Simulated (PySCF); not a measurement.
**Ta3 (charge −1): single-point calculation**

Ta3, charge −1, multiplicity 3, computed with UKS PBE0, Ta def2-SVP with ECP60; non-relativistic Hamiltonian with a scalar-relativistic core potential; density fitting (PySCF 2.14.0).

Some settings of this run were made unusual or wrong on purpose.

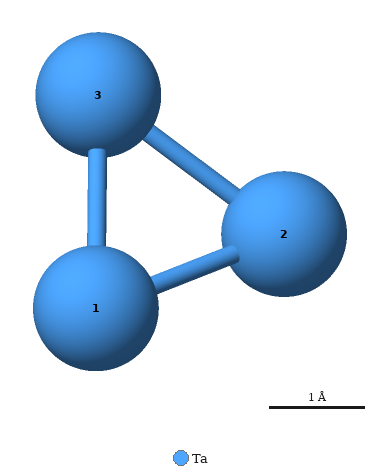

The structure (ball-and-stick view, seen at a tilt; atoms are numbered from 1 in the order of the input). Sticks mark near contacts.

Input:
```python
mol = gto.M(atom='''
Ta     1.41479    -0.00509     0.00000
Ta    -0.70649     1.22972    -0.00000
Ta    -0.70830    -1.22463     0.00000''',
    basis={'Ta': 'def2-SVP'},
    ecp={'Ta': 'def2-SVP'},
    charge=-1, spin=2)
mf = dft.UKS(mol, xc='PBE0')
mf.grids.atom_grid = (10, 14)  # f atoms: at least (60, 302), unpruned
mf = mf.density_fit()  # Ta def2-universal-JKFIT
mf.conv_tol = 1e-08; mf.max_cycle = 55
mf.kernel(dm0)
```

The script is an equivalent of the set-up of the self-consistent field. The run itself was carried out by a driver, which started from the orbitals of the step before it where there was one and computed the further properties.

Launch command:
```bash
OMP_NUM_THREADS=2 python <driver script>
```

Log:
```
init E= -171.499418314434
  HOMO = 0.0558579935222  LUMO = 0.0721101508573  gap/eV = 0.44224
cycle= 1 E= -171.270991770887  delta_E= 0.228  |g|= 0.348  |ddm|= 2.66
  HOMO = 0.0135455353155  LUMO = 0.0440069821689  gap/eV = 0.82890
cycle= 2 E= -171.022757056717  delta_E= 0.248  |g|= 0.764  |ddm|= 1.54
  HOMO = 0.0128023096903  LUMO = 0.0633662126429  gap/eV = 1.37591
cycle= 3 E= -171.081349358783  delta_E= -0.0586  |g|= 0.688  |ddm|= 1.75
  HOMO = 0.00907870496464  LUMO = 0.0653441569338  gap/eV = 1.53106
cycle= 4 E= -171.30364660322  delta_E= -0.222  |g|= 0.272  |ddm|= 0.947
  HOMO = 0.00943583575947  LUMO = 0.068848663892  gap/eV = 1.61671
cycle= 5 E= -171.329486944893  delta_E= -0.0258  |g|= 0.159  |ddm|= 0.449
  HOMO = 0.0140420084373  LUMO = 0.0767590532001  gap/eV = 1.70662
cycle= 6 E= -171.342818812881  delta_E= -0.0133  |g|= 0.0543  |ddm|= 0.25
  HOMO = 0.00856371925139  LUMO = 0.0713471147802  gap/eV = 1.70842
cycle= 7 E= -171.344883347122  delta_E= -0.00206  |g|= 0.014  |ddm|= 0.147
  HOMO = 0.00841087075589  LUMO = 0.0723266454411  gap/eV = 1.73924
cycle= 8 E= -171.345386966253  delta_E= -0.000504  |g|= 0.0062  |ddm|= 0.0758
  HOMO = 0.00800705520416  LUMO = 0.0724616449303  gap/eV = 1.75390
cycle= 9 E= -171.345537913709  delta_E= -0.000151  |g|= 0.00346  |ddm|= 0.0407
  HOMO = 0.00772840341907  LUMO = 0.0726551832074  gap/eV = 1.76675
cycle= 10 E= -171.345632275597  delta_E= -9.44e-05  |g|= 0.00175  |ddm|= 0.0409
  HOMO = 0.00768561362008  LUMO = 0.0727425376737  gap/eV = 1.77029
...
cycle= 33 E= -171.345623219897  delta_E= -2.9e-06  |g|= 0.000298  |ddm|= 0.00966
  HOMO = 0.00756186189697  LUMO = 0.0731206116296  gap/eV = 1.78394
cycle= 34 E= -171.345625526914  delta_E= -2.31e-06  |g|= 0.00032  |ddm|= 0.00825
  HOMO = 0.00748237264923  LUMO = 0.0732127980433  gap/eV = 1.78862
cycle= 35 E= -171.345637009871  delta_E= -1.15e-05  |g|= 0.000194  |ddm|= 0.0557
  HOMO = 0.00744840840089  LUMO = 0.0732508585998  gap/eV = 1.79058
cycle= 36 E= -171.345639676609  delta_E= -2.67e-06  |g|= 0.000355  |ddm|= 0.0266
  HOMO = 0.00744414718555  LUMO = 0.0732834956006  gap/eV = 1.79158
cycle= 37 E= -171.3456403093  delta_E= -6.33e-07  |g|= 0.000226  |ddm|= 0.0152
  HOMO = 0.00748759735104  LUMO = 0.0732618621747  gap/eV = 1.78981
cycle= 38 E= -171.345640180588  delta_E= 1.29e-07  |g|= 7.59e-05  |ddm|= 0.00805
  HOMO = 0.00750511100497  LUMO = 0.0732633724136  gap/eV = 1.78937
cycle= 39 E= -171.345640299047  delta_E= -1.18e-07  |g|= 6.16e-05  |ddm|= 0.00268
  HOMO = 0.00747622331281  LUMO = 0.0732698934183  gap/eV = 1.79034
cycle= 40 E= -171.345640418758  delta_E= -1.2e-07  |g|= 8.03e-05  |ddm|= 0.00649
  HOMO = 0.00748780992308  LUMO = 0.0732704258648  gap/eV = 1.79004
cycle= 41 E= -171.345640439149  delta_E= -2.04e-08  |g|= 4.73e-05  |ddm|= 0.00236
  HOMO = 0.00749705924002  LUMO = 0.0732628794172  gap/eV = 1.78958
cycle= 42 E= -171.345640437667  delta_E= 1.48e-09  |g|= 2.47e-05  |ddm|= 0.00187
  HOMO = 0.00749383913097  LUMO = 0.0732612378679  gap/eV = 1.78962
```

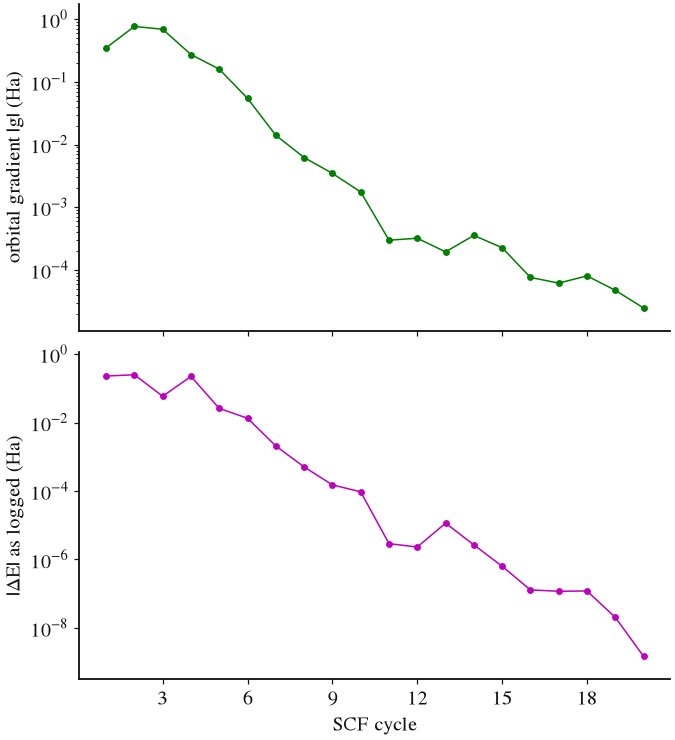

Convergence of the self-consistent field: orbital gradient |g| and size of the energy change against the SCF cycle. All cycles printed in the log are drawn one after another.

```
Extra cycle  E= -171.345640436693  delta_E= 9.75e-10  |g|= 9.16e-05  |ddm|= 0.000235
converged SCF energy = -171.345640436693  <S^2> = 2.182233  2S+1 = 3.1191236
```

Outcome:

| quantity | value |
| --- | --- |
| outcome | converged |
| total energy | −171.345640 hartree |
| ⟨S²⟩ | 2.182 |
| largest force (length of the vector) | 3.752 eV/Å |
| hardware | 2 threads of Arm Neoverse V1, 24 GiB of memory available, shared host |
| wall time | 6.4 s (CPU time 13 s) |
| peak memory | 3 GiB |

Some settings of this run were drawn to be unusual or wrong (changed: grid = [10, 14]). It converged; results that depend on the unusual settings are not reference values. The highest filled orbital lies above zero: either the extra electron isn't bound at this level, or the self-interaction error of the functional lifts the level.
